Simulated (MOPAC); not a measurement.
**Geometry relaxation, with input and output: CH$_{5}$ClN$_{2}$Si$_{2}$ (charge +1) (part 1 of 4)**

The run: geometry relaxation of CH$_{5}$ClN$_{2}$Si$_{2}$, charge +1, multiplicity 2. Method and program: MNDOD, unrestricted (MOPAC 23.2.5).

The geometry was optimised with MNDOD.

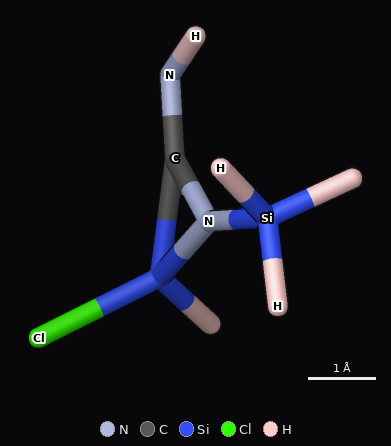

Figure 1. The input geometry (stick view, seen at a tilt).

### The input (ch5cln2si2.mop)
```
MNDOD GNORM=0.05 CYCLES=300 CHARGE=1 DISP UHF AUX(PRECISION=9) THREADS=1
job CH5ClN2Si2

N 1.166565 1 0.356013 1 -2.077219 1
C 0.149760 1 0.262619 1 -1.317001 1
N -0.133149 1 -0.039617 1 0.102929 1
Si 0.750724 1 -0.528452 1 1.552050 1
Si -1.622146 1 0.311540 1 -0.814822 1
Cl -2.618801 1 2.074406 1 -0.556036 1
H 2.065958 1 0.183212 1 -1.658761 1
H 1.396635 1 -1.775618 1 1.371061 1
H -0.183333 1 -0.640067 1 2.610575 1
H 1.740825 1 0.421940 1 1.899499 1
H -2.547066 1 -0.692397 1 -1.140646 1
```

Run on 1 thread of Arm Neoverse V1, 24 GiB of memory available, shared host.

Command:
```bash
mopac ch5cln2si2.mop
```

### Output
```
MOPAC v23.2.5
MNDOD CALCULATION RESULTS

 *  MNDOD      - The MNDOD Hamiltonian to be used
 *  UHF        - UNRESTRICTED HARTREE-FOCK CALCULATION
 *
 *
 *
 *                 CHARGE ON SYSTEM = +1
 *
 *
 *
 *  THREADS=1  - MULTI-THREADING NOT USED
 *  CYCLES=    - DO A MAXIMUM OF 300 STEPS
 *  GNORM      - EXIT WHEN GRADIENT NORM DROPS BELOW 0.050
 *  AUX        - OUTPUT AUXILIARY INFORMATION
 *  DISP       - PRINT DISPERSION AND HYDROGEN BOND ENERGIES
MNDOD GNORM=0.05 CYCLES=300 CHARGE=1 DISP UHF AUX(PRECISION=9) THREADS=1
 job CH5ClN2Si2

   ATOM   CHEMICAL          X               Y               Z
  NUMBER   SYMBOL      (ANGSTROMS)     (ANGSTROMS)     (ANGSTROMS)

     1       N          1.16656500  *   0.35601300  *  -2.07721900  *
     2       C          0.14976000  *   0.26261900  *  -1.31700100  *
     3       N         -0.13314900  *  -0.03961700  *   0.10292900  *
     4      Si          0.75072400  *  -0.52845200  *   1.55205000  *
     5      Si         -1.62214600  *   0.31154000  *  -0.81482200  *
     6      Cl         -2.61880100  *   2.07440600  *  -0.55603600  *
     7       H          2.06595800  *   0.18321200  *  -1.65876100  *
     8       H          1.39663500  *  -1.77561800  *   1.37106100  *
     9       H         -0.18333300  *  -0.64006700  *   2.61057500  *
    10       H          1.74082500  *   0.42194000  *   1.89949900  *
    11       H         -2.54706600  *  -0.69239700  *  -1.14064600  *

          CARTESIAN COORDINATES

    NO.       ATOM           X           Y           Z

     1         N          1.1666      0.3560     -2.0772
     2         C          0.1498      0.2626     -1.3170
     3         N         -0.1331     -0.0396      0.1029
     4        Si          0.7507     -0.5285      1.5520
     5        Si         -1.6221      0.3115     -0.8148
     6        Cl         -2.6188      2.0744     -0.5560
     7         H          2.0660      0.1832     -1.6588
     8         H          1.3966     -1.7756      1.3711
     9         H         -0.1833     -0.6401      2.6106
    10         H          1.7408      0.4219      1.8995
    11         H         -2.5471     -0.6924     -1.1406

           Empirical Formula: C H5 N2 Si2 Cl  =    11 atoms

      MOLECULAR POINT GROUP   :   C1

          UHF CALCULATION, NO. OF ALPHA ELECTRONS =   17
                           NO. OF BETA  ELECTRONS =   16

          Geometry optimization using EF

          DIAGONAL MATRIX USED AS START HESSIAN
```

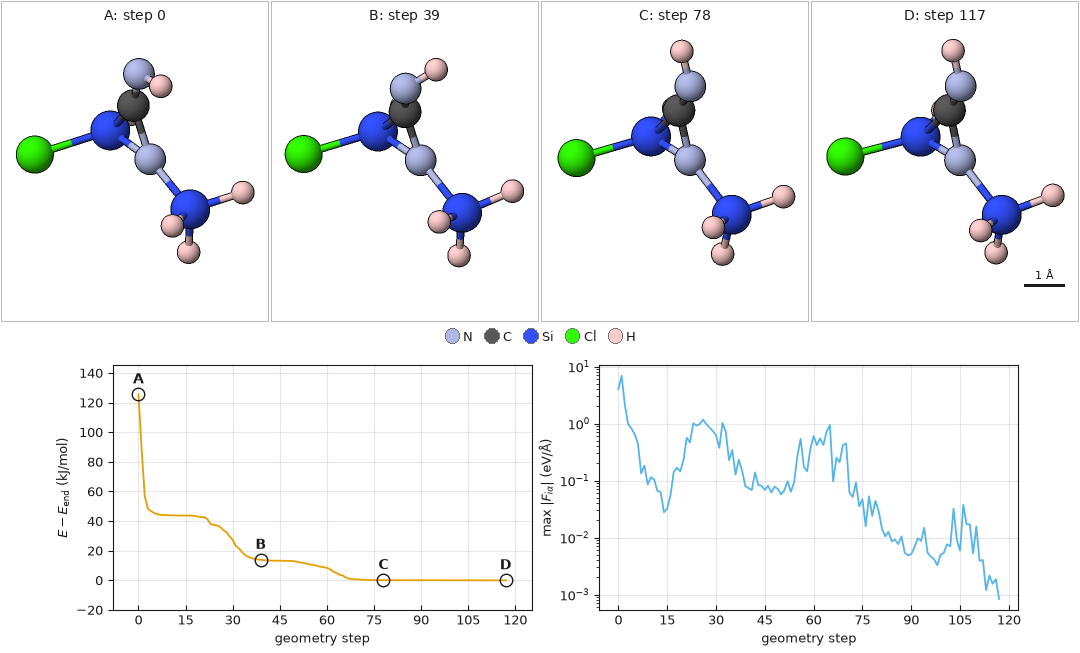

Figure 2. Frames of the relaxation (ball-and-stick view, seen at a tilt) above the curves, on which the letters mark them (steps are counted from 0).

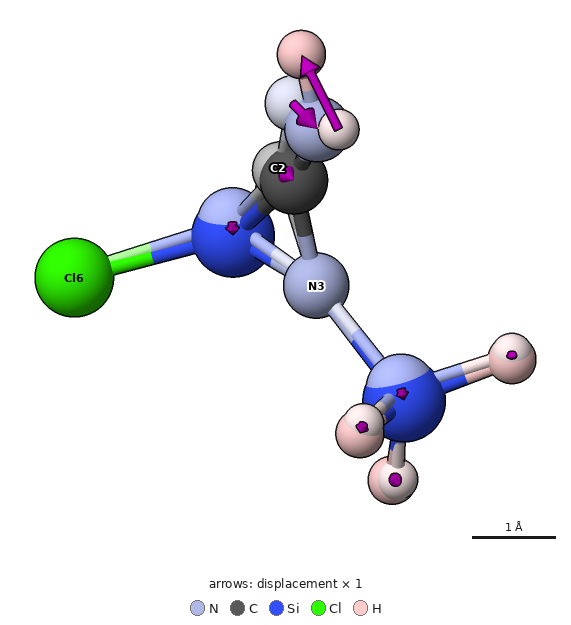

Figure 3. Start (faint) and end (solid) with the displacements as pink arrows, at true length (ball-and-stick view, seen at a tilt). The two geometries are laid on each other by the best rigid fit. The energy falls by 125.5 kJ/mol in 117 geometry steps. The largest force component goes from 4.1 to 0.00084 eV/Å. The largest move after the best rigid fit is that of H7, 1.03 Å. Largest moves by element: H 1.03 Å, N 0.49 Å, C 0.27 Å, Si 0.17 Å, Cl 0.07 Å. Among the contacts that change: C2–Si5 1.842 → 2.115 Å, N3–Si4 1.766 → 1.865 Å, C2–N3 1.479 → 1.415 Å, Si5–Cl6 2.042 → 1.995 Å. Among the angles that change: C2–N1–H7 116.9° → 136.0°, C2–N3–Si5 68.0° → 82.8°, C2–Si5–H11 123.5° → 112.9°. (Atoms are counted from 1 in the order of the input.)

```
 CYCLE:     1 TIME:   0.055 TIME LEFT:  2.00D  GRAD.:   224.054 HEAT:  233.5340
 CYCLE:     2 TIME:   0.012 TIME LEFT:  2.00D  GRAD.:   252.272 HEAT:  224.7021
 CYCLE:     3 TIME:   0.023 TIME LEFT:  2.00D  GRAD.:    88.111 HEAT:  217.1339
 CYCLE:     4 TIME:   0.016 TIME LEFT:  2.00D  GRAD.:    41.375 HEAT:  215.0628
 CYCLE:     5 TIME:   0.012 TIME LEFT:  2.00D  GRAD.:    38.804 HEAT:  214.6930
 CYCLE:     6 TIME:   0.008 TIME LEFT:  2.00D  GRAD.:    28.045 HEAT:  214.3866
 CYCLE:     7 TIME:   0.008 TIME LEFT:  2.00D  GRAD.:    19.364 HEAT:  214.2066
 CYCLE:     8 TIME:   0.012 TIME LEFT:  2.00D  GRAD.:     8.940 HEAT:  214.1084
 CYCLE:     9 TIME:   0.008 TIME LEFT:  2.00D  GRAD.:     7.140 HEAT:  214.0725
 CYCLE:    10 TIME:   0.008 TIME LEFT:  2.00D  GRAD.:     3.836 HEAT:  214.0457
[... 98 lines of further cycles ...]
 CYCLE:   109 TIME:   0.012 TIME LEFT:  2.00D  GRAD.:     0.728 HEAT:  203.5323
 CYCLE:   110 TIME:   0.008 TIME LEFT:  2.00D  GRAD.:     0.236 HEAT:  203.5314
 CYCLE:   111 TIME:   0.012 TIME LEFT:  2.00D  GRAD.:     0.531 HEAT:  203.5322
 CYCLE:   112 TIME:   0.008 TIME LEFT:  2.00D  GRAD.:     0.202 HEAT:  203.5312
 CYCLE:   113 TIME:   0.012 TIME LEFT:  2.00D  GRAD.:     0.243 HEAT:  203.5311
 CYCLE:   114 TIME:   0.008 TIME LEFT:  2.00D  GRAD.:     0.075 HEAT:  203.5310
 CYCLE:   115 TIME:   0.008 TIME LEFT:  2.00D  GRAD.:     0.123 HEAT:  203.5309
 CYCLE:   116 TIME:   0.008 TIME LEFT:  2.00D  GRAD.:     0.086 HEAT:  203.5309
 CYCLE:   117 TIME:   0.008 TIME LEFT:  2.00D  GRAD.:     0.105 HEAT:  203.5309
 CYCLE:   118 TIME:   0.008 TIME LEFT:  2.00D  GRAD.:     0.039 HEAT:  203.5309

     GRADIENT =  0.03942 IS LESS THAN CUTOFF =  0.05000

 -------------------------------------------------------------------------------
 MNDOD GNORM=0.05 CYCLES=300 CHARGE=1 DISP UHF AUX(PRECISION=9) THREADS=1
 job CH5ClN2Si2

     GEOMETRY OPTIMISED USING EIGENVECTOR FOLLOWING (EF).
     SCF FIELD WAS ACHIEVED

                              MNDOD CALCULATION

          FINAL HEAT OF FORMATION =        203.53087 KCAL/MOL =     851.57315 KJ/MOL

          TOTAL ENERGY            =     -24039.36714 KCAL/MOL = ELECTRONIC ENERGY + CORE-CORE REPULSION
          ENERGY OF ATOMS         =      24242.89801 KCAL/MOL
                              SUM =        203.53087 KCAL/MOL
          DISPERSION ENERGY       =          0.00000 KCAL/MOL
                              SUM =        203.53087 KCAL/MOL = FINAL HEAT OF FORMATION

          TOTAL ENERGY            =      -1042.42518 EV
          ELECTRONIC ENERGY       =      -3518.50183 EV
          CORE-CORE REPULSION     =       2476.07665 EV
          COSMO AREA              =        169.32 SQUARE ANGSTROMS
          COSMO VOLUME            =        169.03 CUBIC ANGSTROMS

          GRADIENT NORM           =          0.03942          =       0.01189 PER ATOM
          IONIZATION POTENTIAL    =         14.947877 EV
          ALPHA SOMO LUMO (EV)    =        -14.948 -5.374
          BETA  SOMO LUMO (EV)    =        -16.028 -6.809
          NO. OF ALPHA ELECTRONS  =         17
          NO. OF BETA  ELECTRONS  =         16
          MOLECULAR WEIGHT        =        136.6879         POINT GROUP:  C1

          MOLECULAR DIMENSIONS (Angstroms)

            Atom       Atom       Distance
            H     8   Cl     6     5.83643
            H     9    H     7     5.68049
            H    10    H    11     4.33723

          SCF CALCULATIONS        =        131

          WALL-CLOCK TIME         =      1.211 SECONDS
          COMPUTATION TIME        =      1.201 SECONDS

   ATOM   CHEMICAL          X               Y               Z
  NUMBER   SYMBOL      (ANGSTROMS)     (ANGSTROMS)     (ANGSTROMS)

     1       N          1.40226204  *   0.24134408  *  -1.85166903  *
     2       C          0.30518695  *   0.21938402  *  -1.27610670  *
     3       N         -0.17156621  *  -0.01314849  *   0.03521070  *
     4      Si          0.74100068  *  -0.50006546  *   1.58769531  *
     5      Si         -1.73310310  *   0.30321370  *  -0.71611910  *
     6      Cl         -2.63851003  *   2.07428273  *  -0.56316163  *
     7       H          1.72039245  *   0.40034665  *  -2.78168008  *
     8       H          1.36055551  *  -1.73045423  *   1.33297993  *
     9       H         -0.30069400  *  -0.58190034  *   2.52670772  *
    10       H          1.66037240  *   0.52085762  *   1.86200099  *
    11       H         -2.48564940  *  -0.73889286  *  -1.25475645  *

                             CARTESIAN COORDINATES

   1    N        1.402262041     0.241344084    -1.851669029
   2    C        0.305186950     0.219384025    -1.276106698
   3    N       -0.171566211    -0.013148492     0.035210699
   4   Si        0.741000683    -0.500065463     1.587695312
   5   Si       -1.733103096     0.303213703    -0.716119097
   6   Cl       -2.638510033     2.074282728    -0.563161631
   7    H        1.720392449     0.400346648    -2.781680080
   8    H        1.360555509    -1.730454233     1.332979929
   9    H       -0.300693999    -0.581900342     2.526707722
  10    H        1.660372397     0.520857617     1.862000993
  11    H       -2.485649400    -0.738892856    -1.254756453

           Empirical Formula: C H5 N2 Si2 Cl  =    11 atoms

      MOLECULAR POINT GROUP   :   C1

          ALPHA EIGENVALUES
 -45.08917 -38.86724 -27.85848 -26.25954 -24.80101 -22.32631 -21.61849 -20.91698
 -20.38789 -19.47184 -18.88128 -17.93886 -17.64653 -17.58514 -17.38197 -16.30935
 -14.94788  -5.37380  -5.26696  -4.22699  -3.35089  -2.43484  -2.16203  -1.74741
  -1.26233  -0.68567  -0.45817   0.09930   1.95236   6.90056   6.91797   8.03121
   8.16938   8.60557   8.79404   8.96316   9.47257   9.56150  10.06812  14.38929
  14.53044  14.63052  15.08664  15.09079

           BETA EIGENVALUES
 -44.52519 -38.20314 -27.27444 -26.19282 -24.52343 -22.14325 -21.40600 -20.55936
 -20.07855 -18.78920 -18.00833 -17.63436 -17.57802 -17.52029 -17.27140 -16.02801
  -6.80934  -5.22435  -4.63705  -3.93569  -3.13319  -2.37413  -1.97197  -1.68335
  -1.12525  -0.57123  -0.44320   0.54150   2.46264   6.97952   7.01444   8.07899
   8.20040   8.63942   8.82336   8.99867   9.49520   9.58026  10.11098  14.39872
  14.55211  14.63535  15.10229  15.10534

              NET ATOMIC CHARGES AND DIPOLE CONTRIBUTIONS

  ATOM NO.   TYPE          CHARGE      No. of ELECS.   s-Pop       p-Pop       d-Pop
    1          N          -0.112474        5.1125     1.56631     3.54617
    2          C           0.063640        3.9364     1.31039     2.62597
    3          N          -0.640893        5.6409     1.58737     4.05352
    4         Si           1.279680        2.7203     0.98534     1.50542     0.22956
    5         Si           1.055383        2.9446     0.99537     1.54525     0.40401
    6         Cl           0.045885        6.9541     1.94889     4.98253     0.02269
    7          H           0.280721        0.7193     0.71928
    8          H          -0.269190        1.2692     1.26919
    9          H          -0.277178        1.2772     1.27718
   10          H          -0.269230        1.2692     1.26923
   11          H          -0.156345        1.1563     1.15634
 DIPOLE           X         Y         Z       TOTAL
 POINT-CHG.    -0.806    -0.188    -2.583     2.712
 HYBRID         0.579    -0.240    -0.305     0.697
 SUM           -0.227    -0.428    -2.888     2.928

          ATOMIC ORBITAL ELECTRON POPULATIONS

     Atom    s        px        py        pz      x^2-y^2     xz        z^2       yz        xy
    1  N   1.56631   1.03717   1.34869   1.16031
    2  C   1.31039   0.94414   0.76658   0.91525
    3  N   1.58737   1.26997   1.67045   1.11310
    4 Si   0.98534   0.53515   0.56691   0.40336   0.02603   0.06372   0.05085   0.03474   0.05422
    5 Si   0.99537   0.52600   0.63137   0.38788   0.09871   0.08942   0.02889   0.07496   0.11203
    6 Cl   1.94889   1.74092   1.42224   1.81937   0.00665   0.00151   0.00316   0.00367   0.00770
    7  H   0.71928
    8  H   1.26919
    9  H   1.27718
   10  H   1.26923
   11  H   1.15634

                    (SZ)    =    0.500000
                    (S**2)  =    0.765211

          ATOMIC ORBITAL SPIN POPULATIONS

    Atom   Total    s     px     py     pz   x^2-y^2  xz     z^2    yz     xy
         Atomic
    1  N  0.6012  0.052  0.315  0.079  0.155
    2  C  0.1410  0.023  0.189 -0.046 -0.025
    3  N  0.1120  0.015  0.000 -0.004  0.101
    4 Si  0.0380  0.004  0.006  0.002  0.025 -0.000  0.000  0.000  0.000 -0.000
    5 Si  0.0695  0.004  0.018  0.003  0.039  0.000  0.005  0.001 -0.000  0.000
    6 Cl  0.0111  0.000  0.005 -0.001  0.006  0.000  0.000 -0.000  0.000  0.000
    7  H  0.0150  0.015
    8  H  0.0007  0.001
    9  H  0.0053  0.005
   10  H  0.0008  0.001
   11  H  0.0054  0.005

 *                    *
 * JOB ENDED NORMALLY *
 *                    *

 TOTAL JOB TIME:             1.21 SECONDS

 == MOPAC DONE ==
```

### Trajectory as extended XYZ (Å, eV, eV/Å), 72 of the 118 frames kept, from step=0 to step=117
```
11
Properties=species:S:1:pos:R:3:forces:R:3 step=0 energy=10.12700
N     1.1666    0.3560   -2.0772    3.1773   0.1897  -1.9861
C     0.1498    0.2626   -1.3170   -3.4985  -0.6411   4.0513
N    -0.1331   -0.0396    0.1029    1.8204   0.4422  -2.8706
Si    0.7507   -0.5285    1.5520    1.7821  -1.0662   3.5486
Si   -1.6221    0.3115   -0.8148   -4.0503   1.5520  -1.3627
Cl   -2.6188    2.0744   -0.5560    0.6311  -0.7061  -0.0326
H     2.0660    0.1832   -1.6588    0.3804   0.0112  -0.1617
H     1.3966   -1.7756    1.3711   -0.2410   0.1488  -0.4642
H    -0.1833   -0.6401    2.6106   -0.1259   0.1101  -0.3539
H     1.7408    0.4219    1.8995   -0.2280   0.1332  -0.4342
H    -2.5471   -0.6924   -1.1406    0.3524  -0.1737   0.0660
11
Properties=species:S:1:pos:R:3:forces:R:3 step=2 energy=9.41582
N     1.2071    0.3620   -2.1321   -1.5061  -0.1214   1.1387
C     0.1146    0.2602   -1.2775    0.6776  -0.3487   1.0254
N    -0.0908   -0.0429    0.0756    0.0940   0.4887  -2.0971
Si    0.7969   -0.5546    1.6503    0.4083  -0.1252  -0.4554
Si   -1.7147    0.3527   -0.8720    0.9719  -0.5457  -0.0298
Cl   -2.6102    2.0596   -0.5538   -0.5386   1.2065   0.2113
H     2.0758    0.1845   -1.6687    0.3824  -0.0516   0.0351
H     1.3934   -1.7719    1.3497    0.0537  -0.2749  -0.0945
H    -0.1883   -0.6364    2.6001   -0.5226   0.0214   0.3632
H     1.7387    0.4298    1.8803    0.2217   0.3766   0.0727
H    -2.5406   -0.7020   -1.1395   -0.2422  -0.6257  -0.1696
11
Properties=species:S:1:pos:R:3:forces:R:3 step=3 energy=9.32601
N     1.1871    0.3586   -2.1065    0.5169  -0.0142  -0.0941
C     0.1301    0.2569   -1.2761   -0.8977  -0.1847   0.9750
N    -0.0893   -0.0403    0.0558    0.2444   0.0307  -0.3374
Si    0.8011   -0.5547    1.6441    0.1469  -0.0474  -0.2031
Si   -1.7071    0.3418   -0.8735    0.3108   0.1714  -0.1404
Cl   -2.6178    2.0731   -0.5525   -0.1337   0.4289   0.0740
H     2.0804    0.1836   -1.6677    0.0432   0.0169  -0.1177
H     1.3941   -1.7755    1.3486    0.0433  -0.2387  -0.1154
H    -0.1948   -0.6357    2.6074   -0.2677   0.0451   0.0659
H     1.7409    0.4361    1.8819    0.1474   0.2900   0.0184
H    -2.5431   -0.7122   -1.1424   -0.1539  -0.4980  -0.1252
11
Properties=species:S:1:pos:R:3:forces:R:3 step=5 energy=9.29668
N     1.1870    0.3544   -2.0931   -0.1495   0.0388  -0.2037
C     0.1174    0.2458   -1.2530    0.2362   0.1011  -0.3074
N    -0.0795   -0.0443    0.0559   -0.1657  -0.1511   0.6547
Si    0.8154   -0.5571    1.6510    0.2205  -0.0831  -0.5115
Si   -1.7113    0.3506   -0.8906   -0.3033  -0.3509  -0.0426
Cl   -2.6264    2.0840   -0.5516   -0.0247   0.1602   0.0080
H     2.0871    0.1837   -1.6820    0.1260  -0.0490   0.1490
H     1.3974   -1.7941    1.3222   -0.0436   0.1107   0.0739
H    -0.2030   -0.6305    2.5925   -0.1702   0.0130   0.1131
H     1.7476    0.4608    1.8764    0.0091   0.0124   0.0308
H    -2.5465   -0.7528   -1.1628    0.2652   0.1978   0.0356
11
Properties=species:S:1:pos:R:3:forces:R:3 step=7 energy=9.28462
N     1.1892    0.3558   -2.0915   -0.1338   0.0249  -0.0132
C     0.1217    0.2497   -1.2506   -0.1282  -0.0242   0.1202
N    -0.0857   -0.0454    0.0663   -0.0897   0.0096  -0.1111
Si    0.8185   -0.5575    1.6364   -0.0255   0.0277   0.0639
Si   -1.7175    0.3424   -0.8859    0.1069   0.0961   0.0193
Cl   -2.6242    2.0873   -0.5559    0.0174   0.0455  -0.0041
H     2.0857    0.1835   -1.6704    0.1251  -0.0376   0.0709
H     1.3971   -1.7907    1.3293    0.0483  -0.0575  -0.0256
H    -0.2044   -0.6298    2.5934    0.0164   0.0143  -0.0660
H     1.7471    0.4595    1.8799    0.0325   0.0179  -0.0200
H    -2.5394   -0.7443   -1.1608    0.0305  -0.1167  -0.0342
```
